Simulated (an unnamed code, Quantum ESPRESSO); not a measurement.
# Cl-SiSi-Cl chair, 1 layer in an electric field, part 4 of 6

How does Cl-SiSi-Cl chair, 1 layer respond to a gate-like field without added charge?

Quantum ESPRESSO 7.5; plane-wave DFT, PBEsol, GBRV ultrasoft pseudopotentials; geometry and cross-check by the unnamed code with PAW datasets.

So far. Step 6 (Ground state: field 0.1 V/Å): The dipole goes from -0.0000 to 0.0418 e Å, 0.4183 e Å per V/Å. Step 7 (Potential by pp.x): The slope in the vacuum is 0.100 eV/Å for an applied 0.10 V/Å, as it should be.

### Step 8. SCF with pw.x: field 0.2 V/Å

Contents of f2.in:

```
&control
  prefix = 'f2'
  outdir = './out'
  pseudo_dir = './pseudo'
  calculation = 'scf'
  tprnfor = .true.
  tefield = .true.
  dipfield = .true.
/
&system
  ibrav = 0
  nat = 4
  ntyp = 2
  ecutwfc = 40
  ecutrho = 200
  occupations = 'smearing'
  smearing = 'fd'
  degauss = 0.004
  edir = 3
  emaxpos = 0.97
  eopreg = 0.04
  eamp = 0.00388938
/
&electrons
  conv_thr = 1e-09
  mixing_beta = 0.4
  electron_maxstep = 120
  mixing_mode = 'plain'
  startingpot = 'file'
/
ATOMIC_SPECIES
  Cl  35.4500  cl_pbesol_v1.4.uspp.F.UPF
  Si  28.0850  si_pbesol_v1.uspp.F.UPF
CELL_PARAMETERS angstrom
  3.94319777144472 0.00000000000000 0.00000000000000
  -1.97159888572236 3.41490944221731 0.00000000000000
  0.00000000000000 0.00000000000000 22.00000000000000
ATOMIC_POSITIONS crystal
  Cl  0.666666666667 0.333333333333 0.389013454567
  Si  0.666666666667 0.333333333333 0.483568608863
  Si  0.333333333333 0.666666666667 0.516431392993
  Cl  0.333333333333 0.666666666667 0.610986543576
K_POINTS automatic
  12 12 1 0 0 0
```

Launch:

```bash
cp -r out/f0.save out/f2.save
OMP_NUM_THREADS=1 mpirun -n 4 pw.x -nk 4 -in f2.in > f2.out
```

The log of the run:

```text
[banner, memory and clock lines left out]
Program PWSCF v.7.5 starts
[...]
number of electrons       =        22.00
     number of Kohn-Sham states=           15
     kinetic-energy cutoff     =      40.0000  Ry
     charge density cutoff     =     200.0000  Ry
[...]
number of k points=    74  Fermi-Dirac smearing, width (Ry)=  0.0040
[...]
Dense  grid:    95407 G-vectors     FFT dimensions: (  36,  36, 192)
[...]
The initial density is read from file :
[...]
negative rho (up, down):  2.880E-02 0.000E+00
[...]
Starting wfcs are   16 randomized atomic wfcs
[...]
negative rho (up, down):  2.884E-02 0.000E+00
[...]
estimated scf accuracy    <       0.01650555 Ry
[...]
negative rho (up, down):  2.884E-02 0.000E+00
[...]
estimated scf accuracy    <       0.03193416 Ry
[...]
negative rho (up, down):  2.884E-02 0.000E+00
[...]
estimated scf accuracy    <       0.00004660 Ry
[...]
negative rho (up, down):  2.883E-02 0.000E+00
[...]
estimated scf accuracy    <       0.00000847 Ry
[...]
negative rho (up, down):  2.882E-02 0.000E+00
[...]
estimated scf accuracy    <       0.00000017 Ry
[...]
negative rho (up, down):  2.881E-02 0.000E+00
[...]
estimated scf accuracy    <       0.00000003 Ry
[...]
negative rho (up, down):  2.881E-02 0.000E+00
[...]
estimated scf accuracy    <          4.8E-09 Ry
[...]
negative rho (up, down):  2.880E-02 0.000E+00
[...]
Computed dipole along edir(3) :
        Dipole                0.1580 Ry au,          0.4015 Debye
        Dipole field          0.0010 Ry au,
        E field amplitude [Ha a.u.]:  3.8894E-03
        Potential amp.        0.2312 Ry
        Total length         39.9110 bohr
[...]
the Fermi energy is    -2.1517 ev
!    total energy              =     -85.71948214 Ry
     estimated scf accuracy    <          4.5E-10 Ry
     smearing contrib. (-TS)   =      -0.00000005 Ry
     internal energy E=F+TS    =     -85.71948209 Ry
[...]
one-electron contribution =    -418.54143595 Ry
     hartree contribution      =     213.17633905 Ry
     xc contribution           =     -27.14718360 Ry
     ewald contribution        =     146.79387028 Ry
     electric field correction =      -0.00107187 Ry
     convergence has been achieved in   8 iterations
     negative rho (up, down):  2.880E-02 0.000E+00
[...]
Total force =     0.013063     Total SCF correction =     0.000061
[...]
```

Numbers from this step:

- free energy: -1166.2730 eV
- Fermi energy: -2.152 eV
- dipole along the normal: 0.08359 e·Å
- valence top, on the run's zero: -2.763 eV
- conduction bottom, on the run's zero: -1.598 eV
- gap by band count: 1.165 eV

The dipole goes from -0.0000 to 0.0836 e Å, 0.4181 e Å per V/Å.

### Step 9. Electrostatic potential

Contents of f2.pot.in:

```
&inputpp
  prefix = 'f2'
  outdir = './out'
  filplot = 'f2.pot.dat'
  plot_num = 11
/
```

Launch:

```bash
OMP_NUM_THREADS=1 mpirun -n 4 pp.x -in f2.pot.in > f2.pot.out
```

Numbers from this step:

| Item | Value |
| --- | --- |
| slope of the potential above | 0.2000 eV/Å |
| upper vacuum line continued to the top atoms, over the valence top | 5.752 eV |
| slope of the potential below | 0.2000 eV/Å |
| lower vacuum line continued to the bottom atoms, over the valence top | 5.899 eV |

The slope in the vacuum is 0.200 eV/Å for an applied 0.20 V/Å, as it should be.

### Step 10. Bands along a path: field 0.2 V/Å

Contents of f2.bands.in:

```
&control
  prefix = 'f2.bands'
  outdir = './out'
  pseudo_dir = './pseudo'
  calculation = 'bands'
  tefield = .true.
  dipfield = .true.
/
&system
  ibrav = 0
  nat = 4
  ntyp = 2
  ecutwfc = 40
  ecutrho = 200
  occupations = 'smearing'
  smearing = 'fd'
  degauss = 0.004
  edir = 3
  emaxpos = 0.97
  eopreg = 0.04
  eamp = 0.00388938
  nbnd = 17
/
&electrons
  conv_thr = 1e-07
  mixing_beta = 0.4
  electron_maxstep = 120
  mixing_mode = 'local-TF'
/
ATOMIC_SPECIES
  Cl  35.4500  cl_pbesol_v1.4.uspp.F.UPF
  Si  28.0850  si_pbesol_v1.uspp.F.UPF
CELL_PARAMETERS angstrom
  3.94319777144472 0.00000000000000 0.00000000000000
  -1.97159888572236 3.41490944221731 0.00000000000000
  0.00000000000000 0.00000000000000 22.00000000000000
ATOMIC_POSITIONS crystal
  Cl  0.666666666667 0.333333333333 0.389013454567
  Si  0.666666666667 0.333333333333 0.483568608863
  Si  0.333333333333 0.666666666667 0.516431392993
  Cl  0.333333333333 0.666666666667 0.610986543576
K_POINTS crystal_b
4
  0.0000000000 0.0000000000 0.0000000000 14
  0.5000000000 0.0000000000 0.0000000000 14
  0.3333333333 0.3333333333 0.0000000000 14
  0.0000000000 0.0000000000 0.0000000000 1
```

Launch:

```bash
cp -r out/f2.save out/f2.bands.save
cp out/f2.xml out/f2.bands.xml
OMP_NUM_THREADS=1 mpirun -n 4 pw.x -nk 4 -in f2.bands.in > f2.bands.out
```

The log of the run:

```text
[banner, memory and clock lines left out]
Program PWSCF v.7.5 starts
[citation notice left out]

[...]
bravais-lattice index     =            0
     lattice parameter (alat)  =       7.4516  a.u.
     unit-cell volume          =    1999.1576 (a.u.)^3
     number of atoms/cell      =            4
     number of atomic types    =            2
     number of electrons       =        22.00
     number of Kohn-Sham states=           17
     kinetic-energy cutoff     =      40.0000  Ry
     charge density cutoff     =     200.0000  Ry
     Exchange-correlation= SLA  PW   PSX  PSC
                           (   1   4  10   8   0   0   0)

[...]
PseudoPot. # 1 for Cl read from file:
     ./pseudo/cl_pbesol_v1.4.uspp.F.UPF
     Pseudo is Ultrasoft + core correction, Zval =  7.0
     Generated by new atomic code, or converted to UPF format
     Using radial grid of  909 points,  6 beta functions with:
                l(1) =   0
                l(2) =   0
                l(3) =   1
                l(4) =   1
                l(5) =   2
                l(6) =   2
     Q(r) pseudized with  8 coefficients,  rinner =    1.300   1.300   1.300
                                                       1.300   1.300

     PseudoPot. # 2 for Si read from file:
     ./pseudo/si_pbesol_v1.uspp.F.UPF
     Pseudo is Ultrasoft + core correction, Zval =  4.0
     Generated by new atomic code, or converted to UPF format
     Using radial grid of  899 points,  6 beta functions with:
                l(1) =   0
                l(2) =   0
                l(3) =   1
                l(4) =   1
                l(5) =   2
                l(6) =   2
     Q(r) pseudized with  8 coefficients,  rinner =    0.900   0.900   0.900
                                                       0.900   0.900

     atomic species   valence    mass     pseudopotential
     Cl                7.00    35.45000     Cl( 1.00)
     Si                4.00    28.08500     Si( 1.00)

     No symmetry found

[...]
number of k points=    43  Fermi-Dirac smearing, width (Ry)=  0.0040
[...]
Dense  grid:    95407 G-vectors     FFT dimensions: (  36,  36, 192)

     Smooth grid:    68081 G-vectors     FFT dimensions: (  30,  30, 180)

     The potential is recalculated from file :
     ./out/f2.bands.save/charge-density

     negative rho (up, down):  2.880E-02 0.000E+00

     Adding external electric field

     Computed dipole along edir(3) :
        Dipole                0.1580 Ry au,          0.4015 Debye
        Dipole field          0.0010 Ry au,

        E field amplitude [Ha a.u.]:  3.8894E-03
        Potential amp.        0.2312 Ry
        Total length         39.9110 bohr

     Starting wfcs are   16 randomized atomic wfcs +    1 random wfcs

     Band Structure Calculation
     Davidson diagonalization with overlap

     ethr =  4.55E-10,  avg # of iterations = 50.1

     End of band structure calculation

          k = 0.0000 0.0000 0.0000 (  8573 PWs)   bands (ev):

   -18.4272 -18.2264 -12.8096  -8.7313  -6.7602  -5.5007  -5.5007  -5.1718
    -5.1718  -2.7630  -2.7630  -1.5977   0.3600   0.6855   0.6855   1.8449
     2.6304

          k = 0.0357 0.0206 0.0000 (  8563 PWs)   bands (ev):

   -18.4245 -18.2243 -12.7979  -8.7304  -6.7627  -5.5374  -5.5094  -5.1865
    -5.1748  -2.8793  -2.7834  -1.5127   0.4058   0.6800   0.7358   1.8608
     2.6489

[...]
```

Band numbers count within the set of bands kept for display. Electronic bands along the path, in eV, zero at the highest filled level of the SCF mesh; v1 is the highest filled band, c1 the lowest empty one:

```csv
point,v4,v3,v2,v1,c1,c2,c3,c4
Γ,-2.41,-2.41,0.00,0.00,1.17,3.12,3.45,3.45
M,-3.17,-2.77,-2.67,-0.91,1.54,3.46,3.84,6.38
K,-3.31,-2.75,-2.65,-1.93,3.91,3.95,4.88,6.09
Γ,-2.41,-2.41,0.00,0.00,1.17,3.12,3.45,3.45
```

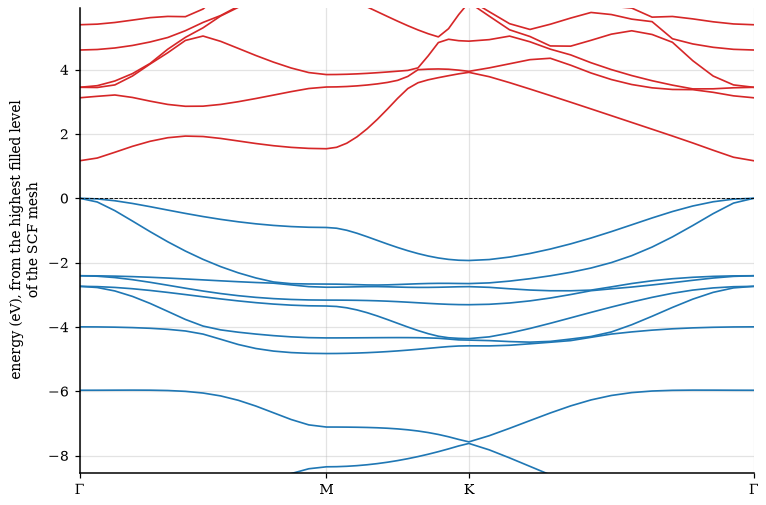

Electronic bands along the path; lines of filled and empty bands in two colours.

Upper empty bands that drop with the field can be states of the vacuum, held by the sawtooth; they depend on the cell's width.

Along this path the valence top lies at Γ and the conduction bottom at Γ.

### Step 11. Self-consistent run: field 0.4 V/Å

f3.in is the input of step 8 with these lines changed:

```diff
@@ -1,3 +1,3 @@
 &control
-  prefix = 'f2'
+  prefix = 'f3'
   outdir = './out'
@@ -21,3 +21,3 @@
   eopreg = 0.04
-  eamp = 0.00388938
+  eamp = 0.00777876
 /
```

Launch:

```bash
cp -r out/f0.save out/f3.save
OMP_NUM_THREADS=1 mpirun -n 4 pw.x -nk 4 -in f3.in > f3.out
```

The log of the run:

```text
[banner, memory and clock lines left out]
Program PWSCF v.7.5 starts
[...]
number of electrons       =        22.00
     number of Kohn-Sham states=           15
     kinetic-energy cutoff     =      40.0000  Ry
     charge density cutoff     =     200.0000  Ry
[...]
number of k points=    74  Fermi-Dirac smearing, width (Ry)=  0.0040
[...]
Dense  grid:    95407 G-vectors     FFT dimensions: (  36,  36, 192)
[...]
The initial density is read from file :
[...]
negative rho (up, down):  2.880E-02 0.000E+00
[...]
Starting wfcs are   16 randomized atomic wfcs
[...]
negative rho (up, down):  2.883E-02 0.000E+00
[...]
estimated scf accuracy    <       0.06738975 Ry
[...]
negative rho (up, down):  2.884E-02 0.000E+00
[...]
estimated scf accuracy    <       0.13243895 Ry
[...]
negative rho (up, down):  2.885E-02 0.000E+00
[...]
estimated scf accuracy    <       0.00038411 Ry
[...]
negative rho (up, down):  2.884E-02 0.000E+00
[...]
estimated scf accuracy    <       0.00004746 Ry
[...]
negative rho (up, down):  2.883E-02 0.000E+00
[...]
estimated scf accuracy    <       0.00000352 Ry
[...]
negative rho (up, down):  2.881E-02 0.000E+00
[...]
estimated scf accuracy    <       0.00000024 Ry
[...]
negative rho (up, down):  2.881E-02 0.000E+00
[...]
estimated scf accuracy    <       0.00000015 Ry
[...]
negative rho (up, down):  2.880E-02 0.000E+00
[...]
estimated scf accuracy    <          8.6E-09 Ry
[...]
negative rho (up, down):  2.880E-02 0.000E+00
[...]
estimated scf accuracy    <          1.2E-09 Ry
[...]
negative rho (up, down):  2.880E-02 0.000E+00
[...]
Computed dipole along edir(3) :
        Dipole                0.3162 Ry au,          0.8036 Debye
        Dipole field          0.0020 Ry au,
        E field amplitude [Ha a.u.]:  7.7788E-03
        Potential amp.        0.4623 Ry
        Total length         39.9110 bohr
[...]
the Fermi energy is    -2.1216 ev
!    total energy              =     -85.72132614 Ry
     estimated scf accuracy    <          2.5E-10 Ry
     smearing contrib. (-TS)   =      -0.00000005 Ry
     internal energy E=F+TS    =     -85.72132608 Ry
[...]
one-electron contribution =    -418.53641667 Ry
     hartree contribution      =     213.17233277 Ry
     xc contribution           =     -27.14682210 Ry
     ewald contribution        =     146.79387028 Ry
     electric field correction =      -0.00429036 Ry
     convergence has been achieved in  10 iterations
     negative rho (up, down):  2.880E-02 0.000E+00
[...]
Total force =     0.016174     Total SCF correction =     0.000045
[...]
```

Numbers from this step:

```
free energy                          : -1166.2981 eV
Fermi energy                         : -2.122 eV
dipole along the normal              : 0.1673 e·Å
valence top, on the run's zero       : -2.732 eV
conduction bottom, on the run's zero : -1.569 eV
gap by band count                    : 1.163 eV
```

The dipole goes from -0.0000 to 0.1673 e Å, 0.4183 e Å per V/Å.

### Step 12. Potential by pp.x

Contents of f3.pot.in:

```
&inputpp
  prefix = 'f3'
  outdir = './out'
  filplot = 'f3.pot.dat'
  plot_num = 11
/
```

Launch:

```bash
OMP_NUM_THREADS=1 mpirun -n 4 pp.x -in f3.pot.in > f3.pot.out
```

This step gave:

| Item | Value |
| --- | --- |
| slope of the potential above | 0.4000 eV/Å |
| upper vacuum line continued to the top atoms, over the valence top | 5.681 eV |
| slope of the potential below | 0.4000 eV/Å |
| lower vacuum line continued to the bottom atoms, over the valence top | 5.976 eV |

The slope in the vacuum is 0.400 eV/Å for an applied 0.40 V/Å, as it should be.

Each curve counts from the valence top of its own run.

The potential energy (potential at 0 V/Å) oscillates, so the rows of the table below give means over windows of 2.98 Å about each position, cut where the curve ends. Its maxima inside the range that stand out by 2 % of the span (Å: eV): 9.5: 2.53, 12.5: 2.53. Its minima: 8.6: -7.26, 11.0: -11.0, 13.4: -7.26.

The runs together. Table of potential energy by z; means over each step:

```csv
z (Å),potential at 0 V/Å (eV),potential at 0.1 V/Å (eV),potential at 0.2 V/Å (eV),potential at 0.4 V/Å (eV)
1.49,5.82,5.17,4.52,3.21
4.47,5.82,5.45,5.08,4.34
7.45,2.15,2.05,1.95,1.74
10.43,-4.48,-4.49,-4.49,-4.51
13.41,0.275,0.322,0.369,0.462
16.39,5.81,6.07,6.33,6.85
19.37,5.82,6.38,6.94,8.05
```

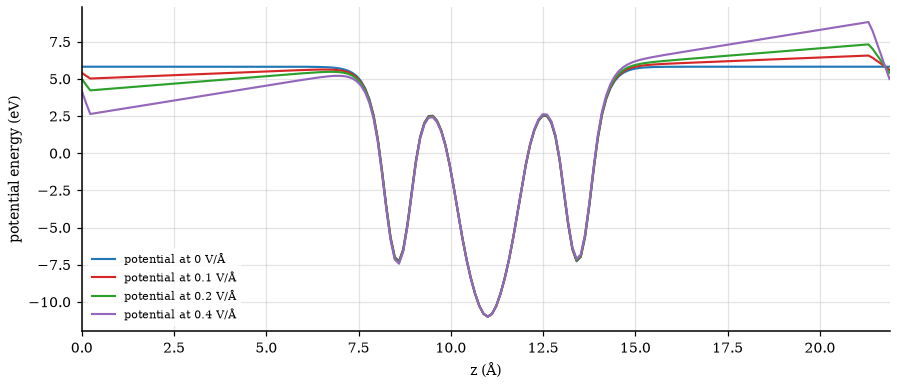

Potential energy, plotted against z.

### Step 13. Bands along a path: field 0.4 V/Å

f3.bands.in is the input of step 10 with these lines changed:

```diff
@@ -1,3 +1,3 @@
 &control
-  prefix = 'f2.bands'
+  prefix = 'f3.bands'
   outdir = './out'
@@ -20,3 +20,3 @@
   eopreg = 0.04
-  eamp = 0.00388938
+  eamp = 0.00777876
   nbnd = 17
```

Launch:

```bash
cp -r out/f3.save out/f3.bands.save
cp out/f3.xml out/f3.bands.xml
OMP_NUM_THREADS=1 mpirun -n 4 pw.x -nk 4 -in f3.bands.in > f3.bands.out
```

The log of the run:

```text
[banner, memory and clock lines left out]
Program PWSCF v.7.5 starts
[citation notice left out]

[...]
bravais-lattice index     =            0
     lattice parameter (alat)  =       7.4516  a.u.
     unit-cell volume          =    1999.1576 (a.u.)^3
     number of atoms/cell      =            4
     number of atomic types    =            2
     number of electrons       =        22.00
     number of Kohn-Sham states=           17
     kinetic-energy cutoff     =      40.0000  Ry
     charge density cutoff     =     200.0000  Ry
     Exchange-correlation= SLA  PW   PSX  PSC
                           (   1   4  10   8   0   0   0)

[...]
PseudoPot. # 1 for Cl read from file:
     ./pseudo/cl_pbesol_v1.4.uspp.F.UPF
     Pseudo is Ultrasoft + core correction, Zval =  7.0
     Generated by new atomic code, or converted to UPF format
     Using radial grid of  909 points,  6 beta functions with:
                l(1) =   0
                l(2) =   0
                l(3) =   1
                l(4) =   1
                l(5) =   2
                l(6) =   2
     Q(r) pseudized with  8 coefficients,  rinner =    1.300   1.300   1.300
                                                       1.300   1.300

     PseudoPot. # 2 for Si read from file:
     ./pseudo/si_pbesol_v1.uspp.F.UPF
     Pseudo is Ultrasoft + core correction, Zval =  4.0
     Generated by new atomic code, or converted to UPF format
     Using radial grid of  899 points,  6 beta functions with:
                l(1) =   0
                l(2) =   0
                l(3) =   1
                l(4) =   1
                l(5) =   2
                l(6) =   2
     Q(r) pseudized with  8 coefficients,  rinner =    0.900   0.900   0.900
                                                       0.900   0.900

     atomic species   valence    mass     pseudopotential
     Cl                7.00    35.45000     Cl( 1.00)
     Si                4.00    28.08500     Si( 1.00)

     No symmetry found

[...]
number of k points=    43  Fermi-Dirac smearing, width (Ry)=  0.0040
[...]
Dense  grid:    95407 G-vectors     FFT dimensions: (  36,  36, 192)

     Smooth grid:    68081 G-vectors     FFT dimensions: (  30,  30, 180)

     The potential is recalculated from file :
     ./out/f3.bands.save/charge-density

     negative rho (up, down):  2.880E-02 0.000E+00

     Adding external electric field

     Computed dipole along edir(3) :
        Dipole                0.3162 Ry au,          0.8036 Debye
        Dipole field          0.0020 Ry au,

        E field amplitude [Ha a.u.]:  7.7788E-03
        Potential amp.        0.4623 Ry
        Total length         39.9110 bohr

     Starting wfcs are   16 randomized atomic wfcs +    1 random wfcs

     Band Structure Calculation
     Davidson diagonalization with overlap

     ethr =  4.55E-10,  avg # of iterations = 53.8

     End of band structure calculation

          k = 0.0000 0.0000 0.0000 (  8573 PWs)   bands (ev):

   -18.4534 -18.1417 -12.7803  -8.7078  -6.7247  -5.5077  -5.5077  -5.1070
    -5.1070  -2.7321  -2.7321  -1.5689   0.3608   0.7154   0.7154   0.9182
     2.1478

          k = 0.0357 0.0206 0.0000 (  8563 PWs)   bands (ev):

   -18.4508 -18.1395 -12.7686  -8.7070  -6.7272  -5.5421  -5.5159  -5.1242
    -5.1107  -2.8482  -2.7524  -1.4841   0.4065   0.7089   0.7657   0.9357
     2.1622

[...]
```

Band numbers count within the set of bands kept for display. The electronic bands at the labelled points (eV, zero at the highest filled level of the SCF mesh; v1 is the highest filled band, c1 the lowest empty one):

```csv
point,v4,v3,v2,v1,c1,c2,c3,c4
Γ,-2.38,-2.38,0.00,0.00,1.16,3.09,3.45,3.45
M,-3.17,-2.75,-2.66,-0.91,1.54,3.45,3.84,6.38
K,-3.31,-2.79,-2.60,-1.93,3.89,3.96,4.88,6.09
Γ,-2.38,-2.38,0.00,0.00,1.16,3.09,3.45,3.45
```

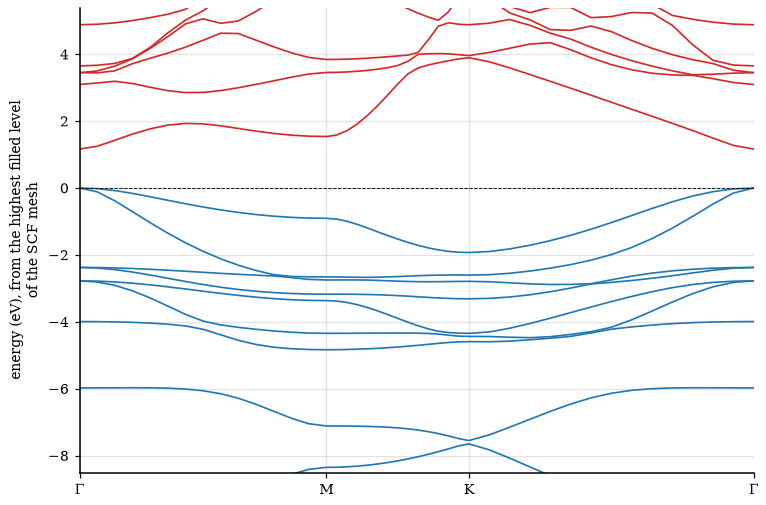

Electronic bands along the path; lines of filled and empty bands in two colours.

Upper empty bands that drop with the field can be states of the vacuum, held by the sawtooth; they depend on the cell's width.

Along this path the valence top lies at Γ and the conduction bottom at Γ.

(Part 4 of 6 ends here.)

[Logs are printed without paths, hosts, clocks, repeated set-up lines and the standing remarks that a program may print on its own settings, such as how far it seeks lower states.]

[Hosts, paths, dates, database ids (printed as entryN), source tags and the programs' standing remarks are cut or masked in the printed files.]

[Maps of the electrostatic potential energy from the unnamed code leave out the sawtooth potential of an applied field or a dipole correction, so their vacuum need not be flat; planar profiles and work functions include it.]
